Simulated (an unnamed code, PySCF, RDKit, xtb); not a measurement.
# Which structure has the formula CH3GeLiSn?, part 2 of 2

Only the formula CH3GeLiSn is given. Aim: find the structure of lowest free energy at 298.15 K, then its properties.

xtb, the unnamed code and PySCF; isolated molecules. The steps go on from the part before.

**10. Last filter: a higher level**

Single points at CCSD(T)/def2-TZVP on the refined geometries decide the order.

c364a, CCSD(T)/def2-TZVP:

Input file input.yaml:

```yaml
crystal:
  periodic: [false, false, false]
  atoms:
    - {symbol: C, position_ang: [-2.275816, -1.058592, -0.858296]}
    - {symbol: Ge, position_ang: [-3.348699, -0.497231, 0.732515]}
    - {symbol: Li, position_ang: [-3.481135, -2.001035, 2.927993]}
    - {symbol: Sn, position_ang: [-4.719569, 0.434167, 2.486570]}
    - {symbol: H, position_ang: [-1.222868, -1.240539, -0.568441]}
    - {symbol: H, position_ang: [-2.703947, -1.976409, -1.305674]}
    - {symbol: H, position_ang: [-2.308743, -0.241626, -1.606017]}
basis:
  gaussian:
    orbitals: def2-TZVP
magnetization:
  spin_polarized: false
correlation:
  method: ccsd_t
  frozen_orbitals: {Sn: 4, Li: 0, Ge: 9, C: 1, H: 0}
```

On the command line:

```sh
$ dft run input.yaml --threads 2 --pin off --max-ram 4350MiB --events-out events.jsonl --progress --plain --runs-dir runs
```

What it wrote, cut to the lines that bear on the results:

```text
Warning: RAYON_NUM_THREADS=2 ignored (pool sized by the plan → 2); use --threads N
Functional definition: HF
  name "HF"
[...]
1307 factors; integrals over basis functions are off by at most 1.1e-3 eV
[...]
mean field -63560.02815112 eV, -2335.7879520192 hartree, gradient 1.9e-6 eV, S^2 0.000000; 1 other end points of the search recorded, 0 dependent functions left out; unrestricted orbitals would lower it
[...]
reference -63560.02815112 eV, -2335.7879520192 hartree; 19, 19 occupied and 128, 128 virtual orbitals, 1307 factors
second order -21.36249105 eV of doubles, -0.00000000 eV of singles
cycle   1  -21.32953817 eV  change   -6.1e-1 eV  update   2.4e-2
[...]
cycle   9  -21.35523022 eV  change    2.0e-5 eV  update   1.4e-5
perturbative correction -0.99108202 eV, -0.0364215926 hartree
Total energy: -63582.37446337 eV, -2336.6091638474 hartree
```

It took 83 s on 2 threads of Arm Neoverse V1, shared host; peak memory 1.5 GiB.

**11. c197ar at CCSD(T)/def2-TZVP**

Input file input.yaml:

```yaml
crystal:
  periodic: [false, false, false]
  atoms:
    - {symbol: C, position_ang: [-2.898213, -1.224489, -0.339872]}
    - {symbol: Ge, position_ang: [-1.996533, -1.619814, 1.720181]}
    - {symbol: Li, position_ang: [-1.799420, 0.539746, 0.576235]}
    - {symbol: Sn, position_ang: [-4.259316, -0.493496, 1.946620]}
    - {symbol: H, position_ang: [-2.769469, -2.245063, -0.744649]}
    - {symbol: H, position_ang: [-3.973694, -0.955419, -0.536587]}
    - {symbol: H, position_ang: [-2.309923, -0.561186, -1.025810]}
basis:
  gaussian:
    orbitals: def2-TZVP
magnetization:
  spin_polarized: false
  initial_magnetization: 0
correlation:
  method: ccsd_t
  frozen_orbitals: {Sn: 4, Li: 0, Ge: 9, C: 1, H: 0}
```

On the command line:

```sh
$ dft run input.yaml --threads 2 --pin off --max-ram 4350MiB --events-out events.jsonl --progress --plain --runs-dir runs
```

What it wrote, cut to the lines that bear on the results:

```text
Warning: RAYON_NUM_THREADS=2 ignored (pool sized by the plan → 2); use --threads N
[... 2 set-up lines as earlier in the session ...]
[...]
1305 factors; integrals over basis functions are off by at most 1.1e-3 eV
[...]
mean field -63559.48142647 eV, -2335.7678602590 hartree, gradient 1.8e-6 eV, S^2 0.000000; 3 other end points of the search recorded, 0 dependent functions left out; unrestricted orbitals would lower it
14 core orbitals not correlated: weight in the atoms' cores, before any rotation towards them, 1.000 or more for the frozen orbitals, at most 0.000 for the correlated occupied ones
reference -63559.48142647 eV, -2335.7678602590 hartree; 19, 19 occupied and 128, 128 virtual orbitals, 1305 factors
second order -21.19244622 eV of doubles, -0.00000000 eV of singles
cycle   1  -20.58279081 eV  change    6.1e-1 eV  update   1.3e-1
[...]
cycle  12  -21.34154005 eV  change    4.2e-6 eV  update   2.2e-5
perturbative correction -0.95114644 eV, -0.0349539868 hartree
Total energy: -63581.77411296 eV, -2336.5871013767 hartree
```

Wall time 84 s (2 threads of Arm Neoverse V1, shared host); peak memory 1.5 GiB.

For c364a, c197ar, c161ar the log finds that unrestricted Hartree-Fock orbitals lie lower, a sign to watch the closed-shell reference there.

**12. The ranking**

Energies in kcal/mol from c364a; G adds the thermal terms to the CCSD(T)/def2-TZVP energy. The columns left of the relaxed level are at the tight-binding geometries, except for labels with r, relaxed at the screening level.

```
 label                      SMILES     spin  r2SCAN-D4/def2-SVP  PBE-D3(BJ)/def2-SVP  HF/def2-TZVP  MP2/def2-TZVP  CCSD(T)/def2-TZVP     G  share at equilibrium     T1
 c364a       [CH3][Ge]1[Li][Sn]1 ‡  singlet                 0.0                  0.0           0.0            0.0                0.0   0.0               100.0 %  0.015
c161ar  [CH2]1[Ge][Sn]1.[H].[Li] ‡  singlet                 9.8                  9.6          16.4           16.9               15.1  14.0               < 0.1 %  0.017
c197ar  [H]1[CH2][Ge]2[Sn][Li]12 ‡  singlet                 9.5                  8.1          12.6           16.5               13.8  14.7               < 0.1 %  0.016
```

‡ marks the bonded skeleton alone, with all bonds drawn single: no Lewis structure was assigned that passes a check against the bond lengths.

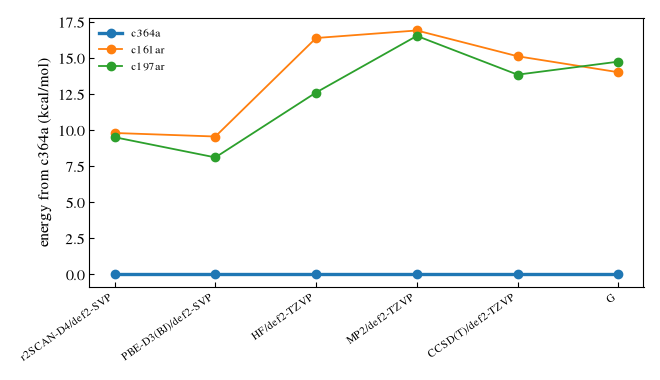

The finalists at each level, measured from c364a.

Lowest found: c364a, `[CH3][Ge]1[Li][Sn]1` ‡, a singlet of point group C1. Bond lengths: C1–Ge2 1.999 Å, Ge2–Sn4 2.413 Å, Li3–Sn4 2.767 Å, C1–H5 1.107 Å, C1–H6 1.107 Å, C1–H7 1.108 Å. Angles: C1–Ge2–Sn4 172.6°, Ge2–Sn4–Li3 61.5°, Ge2–C1–H5 110.4°, Ge2–C1–H6 110.3°, Ge2–C1–H7 108.3°, H5–C1–H6 109.7°, H5–C1–H7 109.0°, H6–C1–H7 109.1°.

```xyz
7

C    -2.2758   -1.0586   -0.8583
Ge   -3.3487   -0.4972    0.7325
Li   -3.4811   -2.0010    2.9280
Sn   -4.7196    0.4342    2.4866
H    -1.2229   -1.2405   -0.5684
H    -2.7039   -1.9764   -1.3057
H    -2.3087   -0.2416   -1.6060
```

‡ marks the bonded skeleton alone, with all bonds drawn single: no Lewis structure was assigned that passes a check against the bond lengths.

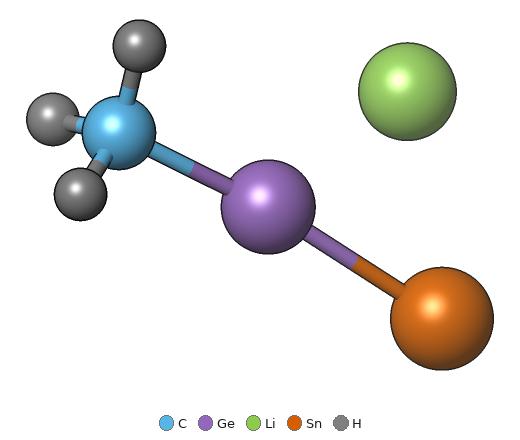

The lowest structure found, seen from a chosen angle (carbon blue, germanium purple, lithium green, tin orange, hydrogen grey).

**13. Density, orbitals and dipole (PBE0/def2-TZVPD)**

Input file input.yaml:

```yaml
crystal:
  periodic: [false, false, false]
  atoms:
    - symbol: C
      position_ang: [-2.275816, -1.058592, -0.858296]
    - symbol: Ge
      position_ang: [-3.348699, -0.497231, 0.732515]
    - symbol: Li
      position_ang: [-3.481135, -2.001035, 2.927993]
    - symbol: Sn
      position_ang: [-4.719569, 0.434167, 2.486570]
    - symbol: H
      position_ang: [-1.222868, -1.240539, -0.568441]
    - symbol: H
      position_ang: [-2.703947, -1.976409, -1.305674]
    - symbol: H
      position_ang: [-2.308743, -0.241626, -1.606017]
basis:
  gaussian:
    orbitals: def2-TZVPD
magnetization:
  spin_polarized: false
hamiltonian:
  xc: pbe0
output:
  forces: true
  orbitals: {seedname: orbitals}
```

On the command line:

```sh
$ dft run input.yaml --threads 2 --pin off --max-ram 4350MiB --events-out events.jsonl --progress --plain --runs-dir runs
```

What it wrote, cut to the lines that bear on the results:

```text
Warning: RAYON_NUM_THREADS=2 ignored (pool sized by the plan → 2); use --threads N
Functional definition: PBE0
  name "PBE0"
[...]
1406 factors; their error is unknown
[...]
mean field -63632.19424254 eV, -2338.4400069631 hartree, gradient 5.9e-5 eV, S^2 0.000000; 0 other end points of the search recorded, 0 dependent functions left out
[...]
reference -63632.19428384 eV, -2338.4400084807 hartree; 33, 33 occupied and 158, 158 virtual orbitals, 1406 factors
[...]
Atom 2 at    -3.481135    -2.001035     2.927993 Å, force     0.005776    -0.021972     0.014952 eV/Å
Atom 3 at    -4.719569     0.434167     2.486570 Å, force     0.292605    -0.178158    -0.400476 eV/Å
Atom 4 at    -1.222868    -1.240539    -0.568441 Å, force    -0.522103     0.091239    -0.135285 eV/Å
Atom 5 at    -2.703947    -1.976409    -1.305674 Å, force     0.207116     0.452961     0.227010 eV/Å
Atom 6 at    -2.308743    -0.241626    -1.606017 Å, force     0.019471    -0.401285     0.360810 eV/Å
Dipole moment:     0.337961    -0.866540     0.376389 e Å
```

Run time: 7.8 s. Hardware: 2 threads of Arm Neoverse V1, shared host; peak memory 0.57 GiB.

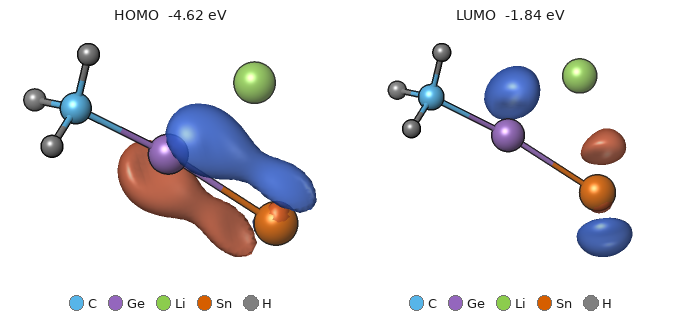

Frontier orbitals of this run, surfaces at ±0.2 Å^-3/2.

**14. Frequencies after a tight-binding relaxation (GFN2-xTB)**

Input file start.xyz:

```xyz
7
c364a
C     -2.275816    -1.058592    -0.858296
Ge    -3.348699    -0.497231     0.732515
Li    -3.481135    -2.001035     2.927993
Sn    -4.719569     0.434167     2.486570
H     -1.222868    -1.240539    -0.568441
H     -2.703947    -1.976409    -1.305674
H     -2.308743    -0.241626    -1.606017
```

On the command line:

```sh
$ xtb start.xyz --gfn 2 --ohess tight
```

What it wrote, cut to the lines that bear on the results:

```text
[...]
         ::                     SUMMARY                     ::
         :::::::::::::::::::::::::::::::::::::::::::::::::::::
         :: total energy              -7.945599656510 Eh    ::
         :: gradient norm              0.000417198038 Eh/a0 ::
         :: HOMO-LUMO gap              2.194639137290 eV    ::
         ::.................................................::
         :: SCC energy                -8.021013088601 Eh    ::
         :: -> isotropic ES            0.009696351046 Eh    ::
         :: -> anisotropic ES          0.002454352437 Eh    ::
         :: -> anisotropic XC          0.000470371714 Eh    ::
         :: -> dispersion             -0.004054345553 Eh    ::
         :: repulsion energy           0.075413432091 Eh    ::
         :: add. restraining           0.000000000000 Eh    ::
         :: total charge              -0.000000000000 e     ::
         :::::::::::::::::::::::::::::::::::::::::::::::::::::
[...]
          | TOTAL ENERGY               -7.945599656247 Eh   |
          | TOTAL ENTHALPY             -7.900687984149 Eh   |
          | TOTAL FREE ENERGY          -7.942243288031 Eh   |
          | GRADIENT NORM               0.000417195392 Eh/α |
[...]
```

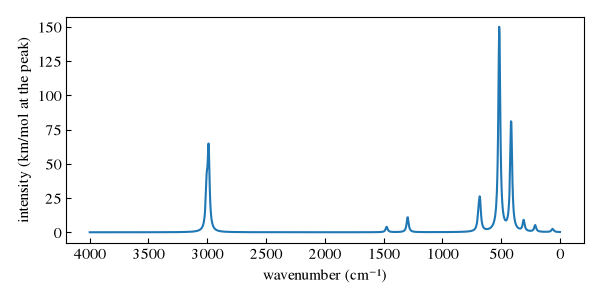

Harmonic infrared spectrum, unscaled, lines broadened by 10 cm⁻¹.

**15. Electronic excitations (TD-PBE0/def2-SVPD)**

An in-house driver calls PySCF's response routines at TD-PBE0/def2-SVPD; it has no typed input.

What it wrote:

```text
coarse grid: 33128 points
cycle   1  E = -2335.1011418073  dE = -2.037e+01  |g| = 2.943e+00  |ddm| = 1.109e+01
cycle   2  E = -2265.1502661728  dE =  6.995e+01  |g| = 8.983e+00  |ddm| = 9.470e+01
cycle   3  E = -2337.8395869125  dE = -7.269e+01  |g| = 9.133e-01  |ddm| = 9.577e+01
cycle   4  E = -2337.2057819571  dE =  6.338e-01  |g| = 1.460e+00  |ddm| = 3.730e+00
cycle   5  E = -2338.1188083558  dE = -9.130e-01  |g| = 1.443e-01  |ddm| = 2.116e+00
cycle   6  E = -2338.1216266596  dE = -2.818e-03  |g| = 1.077e-01  |ddm| = 3.297e-01
cycle   7  E = -2338.1259224090  dE = -4.296e-03  |g| = 2.691e-02  |ddm| = 1.636e-01
cycle   8  E = -2338.1261045127  dE = -1.821e-04  |g| = 1.099e-02  |ddm| = 6.232e-02
cycle   9  E = -2338.1261571804  dE = -5.267e-05  |g| = 1.231e-03  |ddm| = 2.047e-02
cycle  10  E = -2338.1261578325  dE = -6.522e-07  |g| = 3.860e-04  |ddm| = 3.767e-03
final grid: 65256 points
cycle  11  E = -2338.1261364417  dE =  1.049e-07  |g| = 6.712e-04  |ddm| = 2.862e-03
cycle  12  E = -2338.1261352322  dE =  1.209e-06  |g| = 1.765e-03  |ddm| = 3.981e-03
cycle  13  E = -2338.1261366204  dE = -1.388e-06  |g| = 2.501e-04  |ddm| = 2.974e-03
cycle  14  E = -2338.1261366516  dE = -3.115e-08  |g| = 1.845e-05  |ddm| = 4.600e-04
cycle  15  E = -2338.1261366517  dE = -9.641e-11  |g| = 4.145e-06  |ddm| = 4.400e-05
converged SCF energy = -2338.1261366517

Static polarisability (au): isotropic 151.143, principal 119.724 143.116 190.591

Singlet excitations
state   eV       nm        f      main configurations
  1   1.4778    839.0   0.00112   H->L 0.99
  2   2.2581    549.1   0.03217   H->L+1 0.99
  3   2.3819    520.5   0.00695   H-1->L 0.74, H->L+2 0.25
  4   2.9647    418.2   0.10825   H-1->L+1 0.86
  5   3.1355    395.4   0.00013   H-1->L+2 0.88, H->L+3 0.11
  6   3.2547    380.9   0.00757   H->L+3 0.87, H-1->L+2 0.11
  7   3.4412    360.3   0.05119   H->L+2 0.39, H-1->L+3 0.17, H-2->L 0.15
  8   3.7847    327.6   0.10681   H->L+4 0.50, H-1->L+3 0.23, H-2->L 0.16

Triplet excitations (Tamm-Dancoff, eV): 1.1444 1.3921 1.8392
```

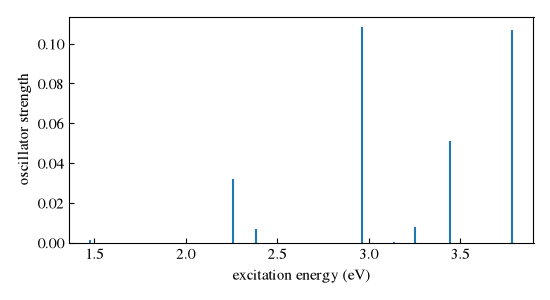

Vertical excitations as sticks.

The roots found:

```
excited state  energy (eV)  strength
            1        1.478    0.0011
            2        2.258    0.0322
            3        2.382    0.0069
            4        2.965    0.1082
            5        3.135    0.0001
            6        3.255    0.0076
            7        3.441    0.0512
            8        3.785    0.1068
```

**16. The cation at the same geometry (PBE0/def2-TZVPD)**

Input file input.yaml:

```yaml
basis:
  gaussian: {orbitals: def2-TZVPD}
crystal:
  periodic: [false, false, false]
  atoms:
    - {symbol: C, position_ang: [-2.275816, -1.058592, -0.858296]}
    - {symbol: Ge, position_ang: [-3.348699, -0.497231, 0.732515]}
    - {symbol: Li, position_ang: [-3.481135, -2.001035, 2.927993]}
    - {symbol: Sn, position_ang: [-4.719569, 0.434167, 2.486570]}
    - {symbol: H, position_ang: [-1.222868, -1.240539, -0.568441]}
    - {symbol: H, position_ang: [-2.703947, -1.976409, -1.305674]}
    - {symbol: H, position_ang: [-2.308743, -0.241626, -1.606017]}
total_charge: 1
magnetization: {spin_polarized: true, initial_magnetization: 1}
hamiltonian: {xc: {name: PBE0}}
```

On the command line:

```sh
$ dft run input.yaml --threads 2 --pin off --max-ram 4350MiB --events-out events.jsonl --progress --plain --runs-dir runs
```

What it wrote, cut to the lines that bear on the results:

```text
Warning: RAYON_NUM_THREADS=2 ignored (pool sized by the plan → 2); use --threads N
[... 2 set-up lines as earlier in the session ...]
[...]
1406 factors; their error is unknown
[...]
mean field -63625.95977134 eV, -2338.2108943723 hartree, gradient 4.0e-5 eV, S^2 0.754008; 4 other end points of the search recorded, 0 dependent functions left out
reference -63625.95981853 eV, -2338.2108961064 hartree; 33, 32 occupied and 158, 159 virtual orbitals, 1406 factors
Total energy: -63625.95981853 eV, -2338.2108961064 hartree
```

It took 17 s on 2 threads of Arm Neoverse V1, shared host; peak memory 0.75 GiB.

Difference from the parent: 6.23 eV.

**17. The anion at the same geometry (PBE0/def2-TZVPD)**

input.yaml: that of step 16 with these lines changed.

```diff
@@ -1,3 +1 @@
-basis:
-  gaussian: {orbitals: def2-TZVPD}
 crystal:
@@ -12,4 +10,12 @@
     - {symbol: H, position_ang: [-2.308743, -0.241626, -1.606017]}
-total_charge: 1
-magnetization: {spin_polarized: true, initial_magnetization: 1}
-hamiltonian: {xc: {name: PBE0}}
+basis:
+  gaussian:
+    orbitals: def2-TZVPD
+total_charge: -1
+magnetization:
+  spin_polarized: true
+  initial_magnetization: 1
+hamiltonian:
+  xc: pbe0
+scf:
+  lower_state_search: "off"
```

On the command line:

```sh
$ dft run input.yaml --threads 2 --pin off --max-ram 4350MiB --events-out events.jsonl --progress --plain --runs-dir runs
```

What it wrote, cut to the lines that bear on the results:

```text
Warning: RAYON_NUM_THREADS=2 ignored (pool sized by the plan → 2); use --threads N
[... 2 set-up lines as earlier in the session ...]
[...]
1406 factors; their error is unknown
[...]
mean field -63632.81027224 eV, -2338.4626456368 hartree, gradient 1.4e-6 eV, S^2 0.774498; 0 other end points of the search recorded, 0 dependent functions left out
reference -63632.81031572 eV, -2338.4626472346 hartree; 34, 33 occupied and 157, 158 virtual orbitals, 1406 factors
Total energy: -63632.81031572 eV, -2338.4626472346 hartree
Checks for a lower state left out: stability, starts, cluster_reference, orbital_swaps, neighbouring_geometries, increment
```

Wall time 9.9 s (2 threads of Arm Neoverse V1, shared host); peak memory 0.66 GiB.

Parent less the species with the added electron: 0.62 eV.

**18. The triplet at the same geometry (PBE0/def2-TZVPD)**

input.yaml: that of step 17 with these lines changed.

```diff
@@ -13,9 +13,6 @@
     orbitals: def2-TZVPD
-total_charge: -1
 magnetization:
   spin_polarized: true
-  initial_magnetization: 1
+  initial_magnetization: 2
 hamiltonian:
   xc: pbe0
-scf:
-  lower_state_search: "off"
```

On the command line:

```sh
$ dft run input.yaml --threads 2 --pin off --max-ram 4350MiB --events-out events.jsonl --progress --plain --runs-dir runs
```

What it wrote, cut to the lines that bear on the results:

```text
Warning: RAYON_NUM_THREADS=2 ignored (pool sized by the plan → 2); use --threads N
[... 2 set-up lines as earlier in the session ...]
[...]
1406 factors; their error is unknown
[...]
mean field -63631.00017609 eV, -2338.3961258303 hartree, gradient 8.3e-6 eV, S^2 2.007210; 6 other end points of the search recorded, 0 dependent functions left out
reference -63631.00022354 eV, -2338.3961275739 hartree; 34, 32 occupied and 157, 159 virtual orbitals, 1406 factors
Total energy: -63631.00022354 eV, -2338.3961275739 hartree
```

Wall time 73 s (2 threads of Arm Neoverse V1, shared host); peak memory 1.1 GiB.

It lies 1.19 eV above the singlet.

**19. Outcome**

This closing draws on all 2 parts.

| quantity | value |
| --- | --- |
| lowest structure found | [CH3][Ge]1[Li][Sn]1 ‡, singlet, C1 |
| next finalist | [CH2]1[Ge][Sn]1.[H].[Li] ‡, singlet, 14.0 kcal/mol higher in G |
| share at equilibrium, among the finalists | 100.0 % |
| funnel | 184 starts, 83 minima at GFN2-xTB, 20 screening runs, 5 rescued, 4 relaxed, 3 ranked |
| harmonic wavenumbers, lowest and highest (PBE-D3(BJ)/def2-SVP) | 19 and 3096 cm⁻¹ |
| rotational constants, same geometry | 0.3804, 0.03823, 0.03498 cm⁻¹ |
| dipole moment (PBE0/def2-TZVPD) | 4.82 D |
| HOMO energy (PBE0/def2-TZVPD) | -4.62 eV |
| LUMO energy (PBE0/def2-TZVPD) | -1.84 eV |
| HOMO–LUMO gap (PBE0/def2-TZVPD) | 2.78 eV |
| lowest excitation (TD-PBE0/def2-SVPD) | 1.48 eV (f = 0.001) |
| strongest of the states computed, same level | 2.96 eV (f = 0.108) |
| lowest triplet excitation, same level, Tamm-Dancoff | 1.14 eV |
| vertical ionisation energy | 6.23 eV |
| vertical electron affinity | 0.62 eV |
| vertical triplet less singlet | +1.19 eV |

**Reading.** The search ends on `[CH3][Ge]1[Li][Sn]1` ‡. Among the finalists first place is clear (14.0 kcal/mol); structures outside the list aren't covered. r2SCAN-D4/def2-SVP, PBE-D3(BJ)/def2-SVP, HF/def2-TZVP and MP2/def2-TZVP already put its bonding pattern lowest among the structures in one piece. Spin-orbit coupling, which matters for elements this heavy, is left out. 9 minima inside the window were never screened. The search is not exhaustive (a finite list of starts, one conformer a finalist), so a lower isomer can't be ruled out. Patterns outside the rules of the enumeration were met only by chance. Bonds to the alkali or alkaline-earth atom are largely ionic, and its place along soft bends is ill-defined. The lowest isomer need not be the one that is made and kept in a bottle, which depends on barriers.

‡ marks the bonded skeleton alone, with all bonds drawn single: no Lewis structure was assigned that passes a check against the bond lengths.
